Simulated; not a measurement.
Sn$_{3}$Pb$_{5}$Se$_{8}$

The calculation's input:

```
crystal:
  lattice:
    - [0.0, 6.0449899035, -6.0449899035]
    - [-6.0449899035, 0.0, -6.0449899035]
    - [-6.047948536, 6.047948536, 0.0029586324]
  atoms:
    - { symbol: Sn, position: [0.5, 0.5, 0.0] }
    - { symbol: Sn, position: [0.0, 0.5, 0.0] }
    - { symbol: Sn, position: [0.5, 0.0, 0.0] }
    - { symbol: Pb, position: [0.0, 0.0, 0.0] }
    - { symbol: Pb, position: [0.5, 0.5, 0.5] }
    - { symbol: Pb, position: [0.0, 0.5, 0.5] }
    - { symbol: Pb, position: [0.5, 0.0, 0.5] }
    - { symbol: Pb, position: [0.0, 0.0, 0.5] }
    - { symbol: Se, position: [0.7499994828, 0.7499994828, 0.2444145714] }
    - { symbol: Se, position: [0.2555864631, 0.7499994828, 0.2444145714] }
    - { symbol: Se, position: [0.7499994828, 0.2555864631, 0.2444145714] }
    - { symbol: Se, position: [0.2527081291, 0.2527081291, 0.2418756128] }
    - { symbol: Se, position: [0.7472918709, 0.7472918709, 0.7581243872] }
    - { symbol: Se, position: [0.2500005172, 0.7444135369, 0.7555854286] }
    - { symbol: Se, position: [0.7444135369, 0.2500005172, 0.7555854286] }
    - { symbol: Se, position: [0.2500005172, 0.2500005172, 0.7555854286] }
basis:
  ecutwfc: 500
kpoints:
  mp_grid: { grid: [6, 6, 6] }
  band_path: { path: [[0.0, 0.0, 0.0], [0.05, 0.0, 0.0]], npoints: 1 }
hamiltonian:
  xc: r2scan
scf:
  occupations: { method: gaussian, width: 0.1 }
  n_extra_bands: 11
output:
  forces: true
  stress: true
  eigenvalues: true
  write_density: true
  write_potential: true
  elf: true
  volumetric_format: npy
```

Run with:

```sh
dft run input.yaml --threads 4 --pin off --max-ram 10240MiB --backend cpu --events-out ev --progress --plain --runs-dir out
```

Below, planes, directions and counts refer to the conventional cell (a = 8.55 Å, b = 8.55 Å, c = 20.96 Å, α = 90.00°, β = 90.00°, γ = 120.00°).

Space group R-3m; a generated structure, not necessarily the stable one; computed pressure about 2 GPa in this cell.

Computed with an electronic-structure code, DFT r2SCAN, scalar-relativistic, plane waves, PAW.

The density is the valence pseudo-density of a PAW calculation; it isn't the true density close to the nuclei.

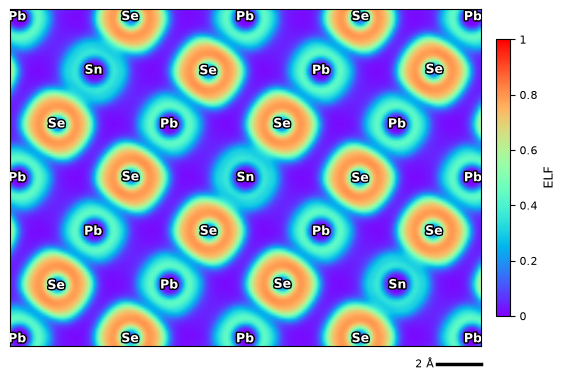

Figure 1. Electron localisation function on the (110) plane of the conventional cell.

Q: Read the bonding off the picture.

A: The section cuts through Sn, Pb and Se sites. Sn–Se (2.99 Å): the ELF is about 0.40 at the midpoint and 0.30 at its lowest between the atoms. Pb–Se (3.02 Å): the ELF is about 0.30 at the midpoint.

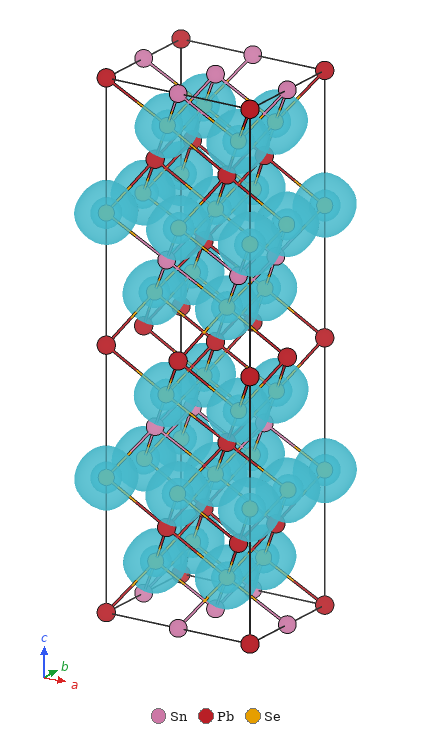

Figure 2. Isosurface of the ELF at 0.7 (cyan), seen slightly off an axis. Core shells and regions of very low density are left out. Sticks mark near contacts.

Q: Where are the electrons localised?

A: At this value the surface marks out 24 regions wrapped around Se (the valence shell of each), counted in one cell of 48 atoms. Any copies at cell faces, edges or corners count once.

Q: Metal or insulator at this level of theory?

A: It is gapless in this calculation (a metal or semimetal).

Run time: the run behind this (16 atoms in its input) took 56 s of wall time on 4 threads of Intel Xeon Platinum 8488C (Sapphire Rapids), with a peak memory of 4 GiB. The host was shared with other jobs. The program was a development build.
